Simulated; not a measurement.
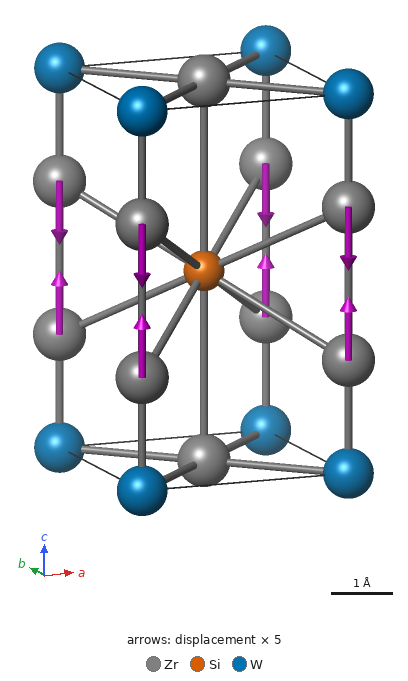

This is a relaxation of a crystal of Zr₃SiW (a generated structure, set up in P4/mmm) (coarse preliminary run). The starting structure is drawn; purple arrows show the displacements (the part carried along by the change of the cell is left out), magnified 5 times.

Style: ball-and-stick. Shown: the cell of the calculation, slightly off an axis.

Level of theory: DFT PBE, scalar-relativistic, plane waves, PAW. (plane-wave cutoff 420 eV; k-point mesh 6 × 6 × 4; occupations gaussian; smearing width 0.1 eV; no spin polarisation; cell and atoms relaxed; force threshold 0.04 eV/Å; at most 70 steps)

### Atoms of which element are displaced furthest, and by how much?

Zirconium: up to 0.22 Å, against 0.00 Å for silicon.

### Describe the change and its energy.

The energy falls by 1814 meV per atom in 8 accepted moves (10 points after the start). Largest force component: 19 eV/Å at the start, 0.0044 eV/Å at the end. The pressure goes from 66.65 to 0.03 GPa. At 2 points the geometry stayed and the basis and grid were re-selected for the new cell (energy shift of 6.0 meV per atom at most each time). The largest moves relative to the cell, 0.22 Å, are those of Zr atoms. Si and W stay in place. The drawn cell changes as follows: a = b 3.670 → 3.749 Å (+2.1 %), c 6.412 → 7.828 Å (+22.1 %); the volume changes by +27.4 %. Near-neighbour distances that change, for instance: Si–Zr 3.206 → 3.914 Å, W–Zr 1.913 → 2.551 Å, Zr–Zr 3.224 → 3.679 Å, Zr–Zr 2.586 → 2.725 Å. The space group stays P4/mmm (No. 123).

Cost: the PBE cell relaxation behind this (5 atoms in its input) took 34 s of wall time on one thread of Intel Xeon 6975P-C (Granite Rapids), with a peak memory of 0.47 GiB. The command was `dft run input.yaml --threads 1 --pin off --max-ram 2560MiB --backend cpu --events-out ev --progress --plain --runs-dir out`. The host was shared with other jobs. The program was a development build.
